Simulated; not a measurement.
A series of calculations on C2H11NOSi

## 1. Relaxation

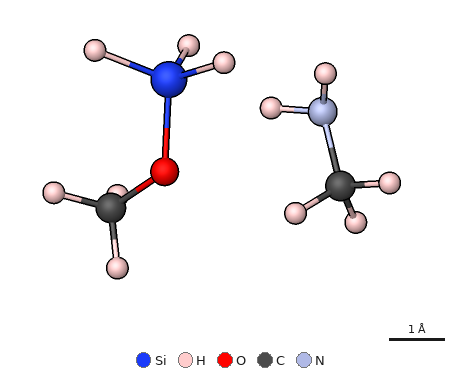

Starting structure of C2H11NOSi. A ball-and-stick model, seen from a free direction.

The run was meant to prepare an end point of a later path (reaction) calculation, from a guessed geometry; whether the relaxed structure still is that end point isn't judged here.

Level of theory: RKS BLYP-D4/def2-SVP.

The input:
```yaml
crystal:
  periodic: [false, false, false]
  atoms:
    - { symbol: Si, position_ang: [0.313285, 1.612906, 0.456361] }
    - { symbol: H, position_ang: [1.663756, 1.084427, 0.51864] }
    - { symbol: O, position_ang: [-0.607552, 0.807801, -0.702098] }
    - { symbol: C, position_ang: [-0.327618, 0.892012, -2.097618] }
    - { symbol: H, position_ang: [0.390266, 3.076896, 0.109144] }
    - { symbol: H, position_ang: [-0.392885, 1.456009, 1.762541] }
    - { symbol: H, position_ang: [1.189976, -0.779905, 0.596612] }
    - { symbol: "N", position_ang: [0.774349, -1.352916, 1.334366] }
    - { symbol: C, position_ang: [-0.456347, -2.036895, 0.912682] }
    - { symbol: H, position_ang: [0.65728, 0.437105, -2.355425] }
    - { symbol: H, position_ang: [-0.326004, 1.944704, -2.462957] }
    - { symbol: H, position_ang: [-1.114683, 0.336277, -2.645944] }
    - { symbol: H, position_ang: [0.608744, -0.732514, 2.13222] }
    - { symbol: H, position_ang: [-0.996393, -2.406673, 1.813424] }
    - { symbol: H, position_ang: [-0.21257, -2.937632, 0.300965] }
    - { symbol: H, position_ang: [-1.163404, -1.4016, 0.326886] }
basis:
  gaussian: { orbitals: def2-SVP }
hamiltonian:
  xc: blyp
  dispersion: d4
relax:
  f_tol: 0.03
  max_steps: 50
output:
  orbitals: {}
```

Command:
```bash
dft run input.yaml --threads 4 --pin off --max-ram 5120MiB --backend cpu --events-out ev --progress --plain --runs-dir out
```

> Predict the outcome.

After 33 accepted moves (38 points after the start) the energy has fallen by 0.178 eV. Largest force component: 0.93 eV/Å at the start, 0.027 eV/Å at the end. The line search rejected the trial steps at points 2, 12, 13, 16, 35 of the run, counted from 0. The forces were under the threshold at step 14 (counted from 0), but the run went on from there. The largest move after the best rigid fit is that of H16, 1.86 Å. Largest moves by element: H 1.86 Å, N 0.98 Å, C 0.67 Å, O 0.37 Å, Si 0.29 Å. Among the contacts that change: Si1–H2 1.452 → 1.505 Å, H7–N8 1.022 → 1.029 Å, Si1–O3 1.685 → 1.691 Å, C9–H16 1.117 → 1.121 Å. Among the angles between lasting bonds that change: H7–N8–C9 113.2° → 110.9°.

Final geometry:

```xyz
16

Si    0.0400    1.6757    0.3966
H     1.5062    1.5341    0.7057
O    -0.3870    0.8116   -0.9931
C     0.1281    1.1288   -2.2879
H    -0.2561    3.1377    0.1984
H    -0.7903    1.1283    1.5087
H     0.0595   -1.1518   -0.1760
N     0.4663   -1.7924    0.5190
C    -0.5029   -2.1053    1.5740
H     1.2324    0.9876   -2.3430
H    -0.1036    2.1788   -2.5802
H    -0.3453    0.4506   -3.0259
H     1.2892   -1.3130    0.9088
H    -0.0534   -2.8108    2.3059
H    -1.3796   -2.6237    1.1297
H    -0.9032   -1.2366    2.1590
```

After the run, drawn alike:

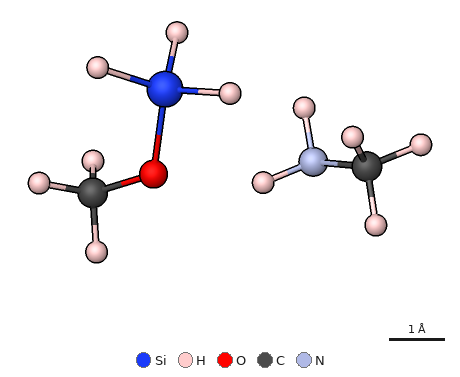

## 2. Relaxation

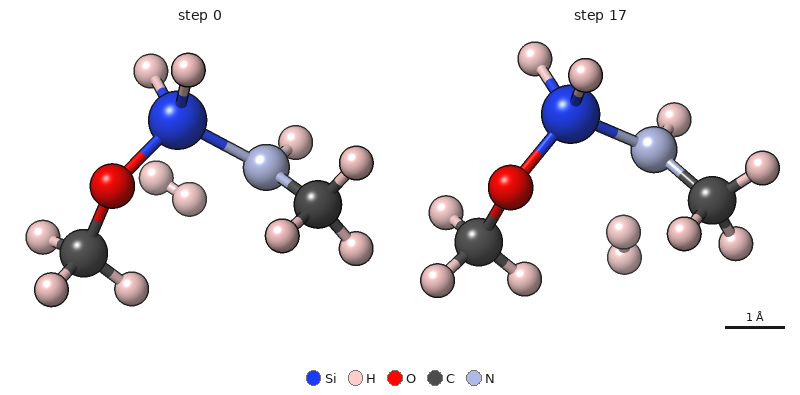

The structure of C$_{2}$H$_{11}$NOSi before (left) and after (right) a relaxation, at one scale.

A ball-and-stick model, seen from a free direction.

The run was meant to prepare an end point of a later path (reaction) calculation, from a guessed geometry; whether the relaxed structure still is that end point isn't judged here.

Computed with an electronic-structure code, RKS BLYP-D4/def2-SVP.

Input
```yaml
crystal:
  periodic: [false, false, false]
  atoms:
    - { symbol: Si, position_ang: [-0.349799, 0.985925, 0.751167] }
    - { symbol: H, position_ang: [2.169931, 0.900873, -0.304346] }
    - { symbol: O, position_ang: [-0.935991, 1.117585, -0.814772] }
    - { symbol: C, position_ang: [-0.25506, 0.857641, -2.035655] }
    - { symbol: H, position_ang: [0.720477, 1.970539, 1.108146] }
    - { symbol: H, position_ang: [-1.578323, 1.257566, 1.564773] }
    - { symbol: H, position_ang: [2.047976, 0.210956, -0.23899] }
    - { symbol: "N", position_ang: [0.309032, -0.65449, 1.040282] }
    - { symbol: C, position_ang: [-0.566879, -1.828607, 1.104925] }
    - { symbol: H, position_ang: [0.2742, -0.120744, -2.022173] }
    - { symbol: H, position_ang: [0.491332, 1.650533, -2.269201] }
    - { symbol: H, position_ang: [-1.002142, 0.83855, -2.856088] }
    - { symbol: H, position_ang: [1.116282, -0.712577, 1.668914] }
    - { symbol: H, position_ang: [-1.095607, -1.960193, 2.080284] }
    - { symbol: H, position_ang: [0.001408, -2.762037, 0.902502] }
    - { symbol: H, position_ang: [-1.346637, -1.751519, 0.320032] }
basis:
  gaussian: { orbitals: def2-SVP }
hamiltonian:
  xc: blyp
  dispersion: d4
relax:
  f_tol: 0.03
  max_steps: 50
```

Launched with:
```bash
dft run input.yaml --threads 4 --pin off --max-ram 5120MiB --backend cpu --events-out ev --progress --plain --runs-dir out
```

Q: Summarise the run.

A: After 17 geometry steps the energy has fallen by 0.336 eV. The largest force component goes from 2.5 to 0.02 eV/Å. The atom that moves furthest after the best rigid fit is H2 (1.88 Å). Largest moves by element: H 1.88 Å, Si 0.43 Å, N 0.38 Å, O 0.31 Å, C 0.28 Å. Among the contacts that change: H2–H7 0.704 → 0.770 Å, Si1–N8 1.791 → 1.745 Å, Si1–H5 1.497 → 1.504 Å. Bond angles that change, for instance: Si1–O3–C4 128.3° → 123.7°, Si1–N8–C9 121.4° → 124.4°, H5–Si1–N8 107.5° → 104.5°.

Limits of the set-up: the start holds two separate molecules, 2.3 Å apart at their closest, whose relative position is a soft coordinate.

## 3. Path

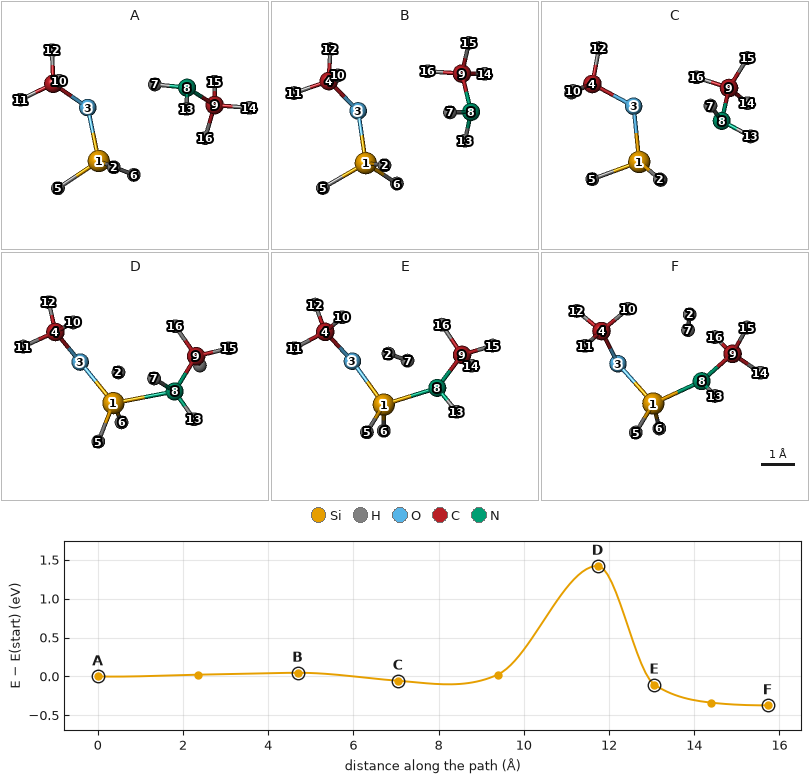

A search for the minimum-energy path of C2H11NOSi by the nudged elastic band. Images are numbered from 0 (start) to 8 (end). Frames A to F are images 0, 2, 3, 5, 6, 8. A ball-and-stick model, seen at a tilt.

Method: RKS BLYP-D4/def2-SVP. Run with 7 movable images; climbing image; force threshold 0.05 eV/Å; iteration limit 60; starting path through a guess of the saddle point.

What happens along the path, and what is the barrier?

Relative to the start the highest point is image 5 at +1.42 eV and the end lies at −0.37 eV, but the profile dips to −0.06 eV at image 3 on the way, so the process runs in steps. The path has more than one stage, and so few images may leave a stage unresolved. Breaking: H7–N8 (1.03 → 1.23 at the top → 2.54 Å), Si1–H2 (1.51 → 1.96 at the top → 4.36 Å). Forming: H2–H7 (3.18 → 1.14 at the top → 0.77 Å), Si1–N8 (3.50 → 1.94 at the top → 1.74 Å). The band converged in 31 iterations. The largest component of the band force went from 45 to 0.045 eV/Å. The climbing image converged on the top of the path. Its vibrational analysis gives one imaginary mode (1276i cm⁻¹), as a transition state must have.

The run took 8.6 min on 4 threads of Arm Neoverse N1 (shared host), peak memory 0.19 GiB.
